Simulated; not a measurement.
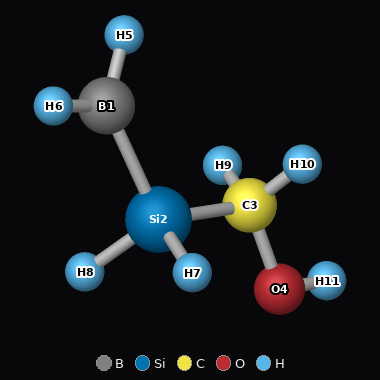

The system is CH7BOSi, SMILES B[SiH2]CO; the picture shows the reference structure. Coordinates scanned: (1) dihedral H5–B1–Si2–C3; (2) dihedral B1–Si2–C3–O4. Nothing is relaxed (all other coordinates rigid). Grid: 8 × 8 points. Points are written as (first, second). Energies: kJ/mol, counted from the lowest grid point. Energies and slopes of some neighbouring points disagree (a jump in structure or state, or too coarse a mesh). All numbers below come from RKS PBE-D4/def2-SVP.

Its coordinates:

```json
{"atom": "B", "x (Å)": "-0.9491", "y (Å)": "1.9378", "z (Å)": "-0.0841"}
{"atom": "Si", "x (Å)": "-0.3996", "y (Å)": "0.1588", "z (Å)": "0.6860"}
{"atom": "C", "x (Å)": "0.7069", "y (Å)": "-0.8778", "z (Å)": "-0.4767"}
{"atom": "O", "x (Å)": "0.9996", "y (Å)": "-2.1177", "z (Å)": "0.1491"}
{"atom": "H", "x (Å)": "-0.7272", "y (Å)": "2.2644", "z (Å)": "-1.2369"}
{"atom": "H", "x (Å)": "-1.5566", "y (Å)": "2.7353", "z (Å)": "0.6070"}
{"atom": "H", "x (Å)": "0.2981", "y (Å)": "0.3455", "z (Å)": "2.0123"}
{"atom": "H", "x (Å)": "-1.6711", "y (Å)": "-0.6114", "z (Å)": "0.9713"}
{"atom": "H", "x (Å)": "0.1630", "y (Å)": "-0.9920", "z (Å)": "-1.4498"}
{"atom": "H", "x (Å)": "1.6229", "y (Å)": "-0.2753", "z (Å)": "-0.7086"}
{"atom": "H", "x (Å)": "1.5783", "y (Å)": "-2.6247", "z (Å)": "-0.4490"}
```

Range: dihedral H5–B1–Si2–C3 from −180 to 135°; dihedral B1–Si2–C3–O4 from −180 to 135°.

What landscape does the calculation give?

Answer. The lowest grid point is at (0°, −45°). Some other grid points that lie below all their computed neighbours, which need not make them true minima: (45°, 45°) (0.19 kJ/mol higher); (−135°, 45°) (0.25 kJ/mol higher); (−180°, −45°) (0.48 kJ/mol higher). The highest grid point, (90°, 135°), lies 16.4 kJ/mol above the lowest.

```
dihedral B1–Si2–C3–O4 ↓, dihedral H5–B1–Si2–C3 →  −180  −135   −90   −45     0    45    90   135
                                             135  10.5  12.2  16.2  14.3  10.1  12.2  16.4  14.4
                                              90   5.7   7.2  10.6   8.8   5.3   7.4  10.9   9.0
                                              45   1.0   0.3   4.3   4.6   0.4   0.2   4.4   4.8
                                               0   7.8   7.8   8.9   9.5   7.1   7.5   9.0   9.7
                                             −45   0.5   2.3   4.1   1.8   0.0   2.2   4.3   1.9
                                             −90   6.9   8.2  12.1  10.5   6.6   8.4  12.5  10.7
                                            −135  10.0  11.8  15.7  13.6   9.5  11.9  16.2  14.0
                                            −180   2.2   4.3   8.8   6.4   1.5   4.1   9.0   6.7
```

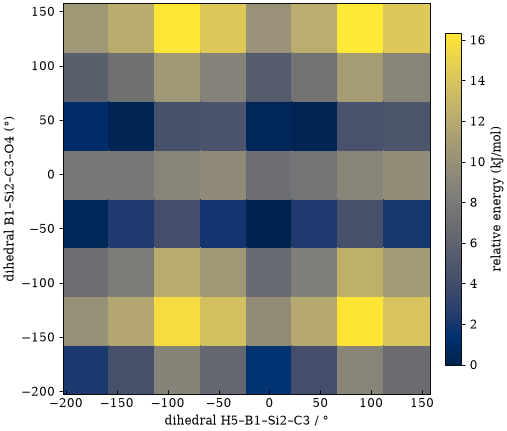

The picture shows one coloured cell a grid point.

Time for the 64 points that were run: 13 min on 1 thread of Intel(R) Xeon(R) Platinum 8259CL CPU @ 2.50GHz (Skylake/Cascade Lake) (shared host).
